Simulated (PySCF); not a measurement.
**CH3 (methyl radical): USVWN5/cc-pVTZ**

Aim: the energy change on altering one bond length of CH3 (methyl radical) at USVWN5/cc-pVTZ, from 2 runs. 

The results are computed with PySCF 2.14.0.

4 further runs of the same task are left out: 4 set aside as unsound or not needed. Runs told in other sessions of the task aren't counted.

## 1. The molecule

CH3 has 4 atoms, charge 0, and is taken as a doublet. SMILES: `[CH3]`. The shape is that of a PBE0-D4/def2-TZVP optimisation.

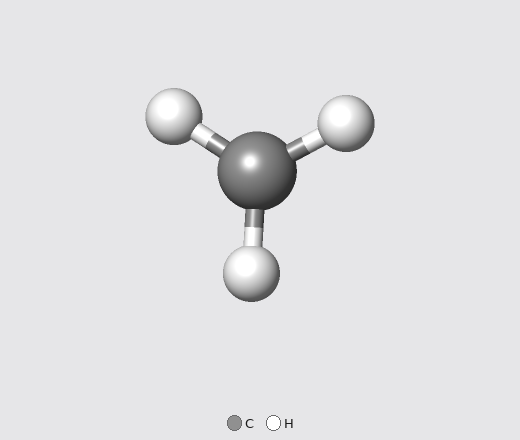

The structure, seen from a chosen angle (carbon grey, hydrogen white).

## 2. The energy at USVWN5/cc-pVTZ

run.py

```python
# [CH3]
from pyscf import gto, dft

mol = gto.M(
    atom='C -0.000000 -0.000000 0.000000; H 0.091200 0.901900 0.587200; H -0.883200 -0.167600 -0.598700; H 0.792000 -0.734300 0.011400',
    verbose=3,
    basis='cc-pvtz',
    charge=0,
    max_memory=1860,
    spin=1,
)

myscf = dft.UKS(mol)
myscf.xc = 'svwn'
myscf.grids.level = 5
myscf.conv_tol = 1e-10
myscf.kernel()
if not myscf.converged:
    myscf = myscf.newton().run(myscf.mo_coeff, myscf.mo_occ)

e_tot = myscf.e_tot
print('Final energy', e_tot)
```

Launch:

```sh
$ OMP_NUM_THREADS=1 python run.py
```

The program printed:

```text
converged SCF energy = -39.4421868481031  <S^2> = 0.75243984  2S+1 = 2.0024384
Final energy -39.44218684810312
```

Wall time 4.5 s (1 thread of Arm Neoverse V2, shared host); peak memory 0.24 GiB.

## 3. The distorted shape at the same level

run.py

```python
from pyscf import gto, dft

mol = gto.Mole()
mol.atom = '''
C      1.335135     0.253361     0.905056
H      1.507478     1.957705     2.014703
H     -1.669006    -0.316718    -1.131379
H      2.831798    -1.134265     0.926599
'''
mol.spin = 1
mol.basis = 'cc-pvtz'
mol.verbose = 3
mol.unit = 'bohr'
mol.max_memory = 1860
mol.build()

calc0 = dft.UKS(mol)
calc0.xc = 'svwn'
calc0.grids.level = 5
calc0.conv_tol = 1e-10
calc0.kernel()
if not calc0.converged:
    calc0 = calc0.newton().run(calc0.mo_coeff, calc0.mo_occ)

e_final = calc0.e_tot
print('E(%s) = %.9f' % ('SVWN5', e_final))
```

Launch:

```sh
$ OMP_NUM_THREADS=1 python run.py
```

The program printed:

```text
converged SCF energy = -39.3131822056961  <S^2> = 0.78736068  2S+1 = 2.0370181
E(SVWN5) = -39.313182206
```

Wall time 5.4 s (1 thread of Arm Neoverse V2, shared host); peak memory 0.24 GiB.

## 4. Results

At USVWN5/cc-pVTZ:

```
                                                         quantity         value
                                        first shape: total energy  -39.44219 Eh
                                       first shape: dipole moment        0.00 D
                  first shape: HOMO energy (highest over α and β)      -5.31 eV
                   first shape: LUMO energy (lowest over α and β)      -3.44 eV
                                                first shape: ⟨S²⟩         0.752
                                    distorted shape: total energy  -39.31318 Eh
                                   distorted shape: dipole moment        0.38 D
              distorted shape: HOMO energy (highest over α and β)      -5.49 eV
               distorted shape: LUMO energy (lowest over α and β)      -3.43 eV
                                            distorted shape: ⟨S²⟩         0.787
energy change with the C1–H3 bond stretched from 1.080 to 1.944 Å      3.510 eV
```

What this shows: With the C1–H3 bond stretched from 1.080 to 1.944 Å the energy rises by 3.51 eV (339 kJ/mol). The first shape isn't relaxed at this level, so the change isn't measured from a minimum. Mulliken charges (first shape) run from -0.40 on C1 to +0.13 on H2; they depend strongly on the basis. Mulliken charges (distorted shape) run from -0.37 on C1 to +0.16 on H2.
